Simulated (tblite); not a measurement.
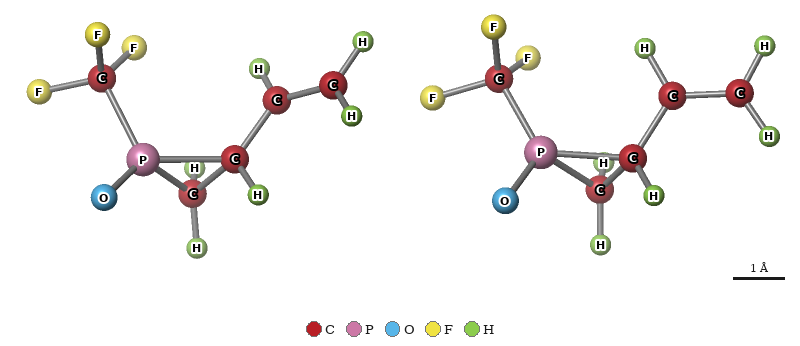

Two geometries of C5H6F3OP, drawn at one scale. One is the start of a relaxation, the other its converged end. A ball-and-stick model, seen face on.

The calculation used tblite, GFN2-xTB geometry optimisation, gas phase. 

Question: Which one is relaxed?

Answer: The left one is the relaxed one. An H atom moves most after the best rigid fit: 0.95 Å. Largest moves by element: H 0.95 Å, F 0.40 Å, C 0.32 Å, P 0.15 Å, O 0.13 Å. Some distances before and after: C–P 1.794 → 1.884 Å, C–F 1.399 → 1.333 Å, C–C 1.515 → 1.572 Å, C–P 1.847 → 1.799 Å. Among the angles between lasting bonds that change: C–P–O 115.4° → 127.0°, C–P–O 116.9° → 127.1°, C–C–P 118.6° → 126.2°. Groups turn about C–C by about 40°. Over 76 geometry steps the energy falls by 0.789 eV.
